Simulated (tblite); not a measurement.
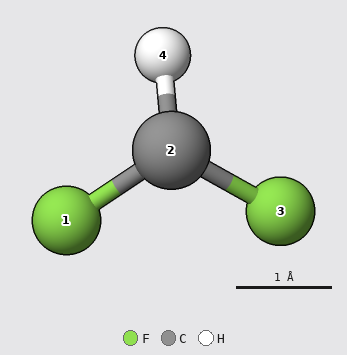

The structure as given in the input (ball-and-stick view, seen on its broad side; atoms are numbered from 1 in the order of the input). Bond lengths as drawn: C–F 1.35 to 1.40 Å and C–H 1.12 Å.

**CHF2: geometry relaxation**

- system: CHF2 (difluoromethyl radical), multiplicity 2
- method: GFN2-xTB geometry optimisation, gas phase (tblite 0.8.0)

## Input file
```
{"job": {"kind": "relax", "xc": "GFN2-xTB", "basis": "xTB"}, "charge": 0, "multiplicity": 2}
F     -1.111000    -0.595100    -0.103400
C     -0.011500     0.080600     0.298900
F      1.155900    -0.583500    -0.094900
H     -0.013000     1.107600    -0.146300
```

The first line tells a small driver script what to run in tblite; the rest is the geometry in Å.

Launched with:
```bash
OMP_NUM_THREADS=1 python <driver script> task.json out
```

## Log
```
step      E/eV     max force
  0    -326.96659    2.322
  1    -327.10221    1.109
  2    -327.13113    0.460
  3    -327.13826    0.414
  4    -327.14995    0.175
  5    -327.15084    0.065
  6    -327.15089    0.012
  7    -327.15089    0.009
```

## Trajectory as extended XYZ (Å, eV, eV/Å), 8 frames, from step=0 to step=7
```
4
Properties=species:S:1:pos:R:3:forces:R:3 step=0 energy=-326.96659
F    -1.1110   -0.5951   -0.1034    1.1530   0.3340   0.5720
C    -0.0115    0.0806    0.2989    0.8100  -0.4620  -2.1260
F     1.1559   -0.5835   -0.0949   -2.0120   0.8330   0.8030
H    -0.0130    1.1076   -0.1463    0.0480  -0.7040   0.7510
4
Properties=species:S:1:pos:R:3:forces:R:3 step=1 energy=-327.10221
F    -1.0945   -0.5904   -0.0952    0.3320  -0.1620   0.2280
C     0.0001    0.0740    0.2685    0.3180   0.3090  -1.0170
F     1.1271   -0.5716   -0.0834   -0.7000   0.0900   0.3200
H    -0.0123    1.0976   -0.1356    0.0500  -0.2370   0.4700
4
Properties=species:S:1:pos:R:3:forces:R:3 step=2 energy=-327.13113
F    -1.0856   -0.5936   -0.0894    0.0060  -0.2500   0.0940
C     0.0083    0.0804    0.2430   -0.3040   0.2180  -0.2210
F     1.1089   -0.5685   -0.0752    0.2670  -0.3750   0.0070
H    -0.0111    1.0913   -0.1241    0.0300   0.4070   0.1200
4
Properties=species:S:1:pos:R:3:forces:R:3 step=3 energy=-327.13826
F    -1.0841   -0.5972   -0.0873   -0.0450  -0.2260   0.0650
C     0.0051    0.0837    0.2366   -0.0790   0.0460  -0.1760
F     1.1100   -0.5731   -0.0740    0.1000  -0.2270   0.0420
H    -0.0106    1.0962   -0.1211    0.0240   0.4070   0.0690
4
Properties=species:S:1:pos:R:3:forces:R:3 step=4 energy=-327.14995
F    -1.0816   -0.6111   -0.0804   -0.0770  -0.0780   0.0010
C     0.0010    0.0899    0.2149    0.1530  -0.0710  -0.0460
F     1.1096   -0.5861   -0.0684   -0.0800   0.0260   0.0410
H    -0.0087    1.1169   -0.1118    0.0040   0.1230   0.0040
4
Properties=species:S:1:pos:R:3:forces:R:3 step=5 energy=-327.15084
F    -1.0819   -0.6150   -0.0789   -0.0230  -0.0060   0.0020
C     0.0022    0.0907    0.2092    0.0490  -0.0400  -0.0160
F     1.1083   -0.5885   -0.0666   -0.0260   0.0250   0.0140
H    -0.0082    1.1224   -0.1095    0.0000   0.0200  -0.0010
4
Properties=species:S:1:pos:R:3:forces:R:3 step=6 energy=-327.15089
F    -1.0821   -0.6155   -0.0786   -0.0110   0.0030   0.0020
C     0.0027    0.0904    0.2083    0.0050  -0.0060  -0.0070
F     1.1080   -0.5885   -0.0662    0.0060   0.0060   0.0030
H    -0.0081    1.1232   -0.1092    0.0000  -0.0030   0.0020
4
Properties=species:S:1:pos:R:3:forces:R:3 step=7 energy=-327.15089
F    -1.0823   -0.6155   -0.0786   -0.0060   0.0040   0.0020
C     0.0028    0.0903    0.2082   -0.0030  -0.0020  -0.0060
F     1.1081   -0.5884   -0.0662    0.0090   0.0020   0.0020
H    -0.0081    1.1232   -0.1091    0.0000  -0.0040   0.0020
```

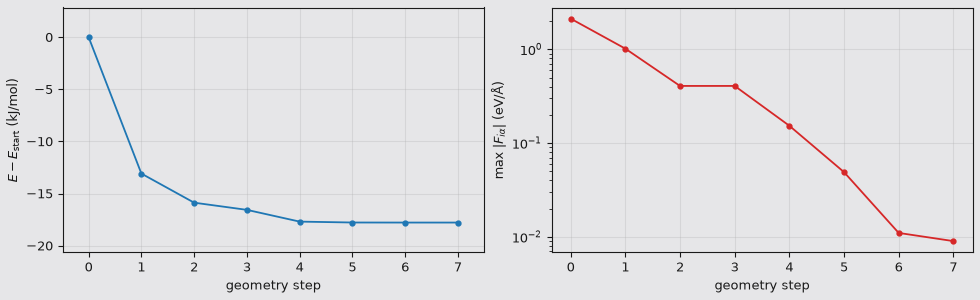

Progress of the relaxation, step by step (steps are counted from 0).

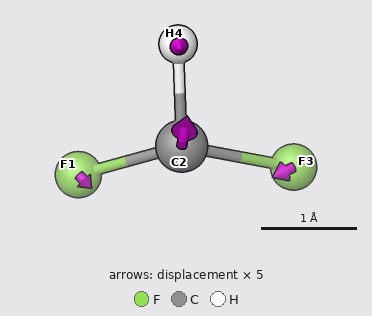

The starting structure with the displacements as pink arrows, magnified 5 times (ball-and-stick view, seen at a tilt). The two geometries are laid on each other by the best rigid fit. C2 moves most after the best rigid fit: 0.092 Å. Largest moves by element: C 0.092 Å, F 0.056 Å, H 0.041 Å. Distances before and after: C2–F3 1.400 → 1.326 Å, C2–H4 1.119 → 1.081 Å, F1–C2 1.352 → 1.326 Å. Among the angles that change: F3–C2–H4 108.9° → 115.9°, F1–C2–H4 109.8° → 115.9°. After 7 geometry steps the energy has fallen by 17.8 kJ/mol. The largest force component goes from 2.1 to 0.009 eV/Å. (Atoms are counted from 1 in the order of the input.)

## Summary

```json
{"quantity": "outcome", "value": "converged"}
{"quantity": "total energy", "value": "−327.1509 eV"}
{"quantity": "hardware", "value": "1 CPU thread, shared host"}
{"quantity": "peak memory", "value": "0.19 GiB"}
```

Time and hardware: the GFN2-xTB geometry optimisation behind this (4 atoms in its input) took 0.02 s of wall time on one thread of Arm Neoverse V2. The machine was shared with other jobs.
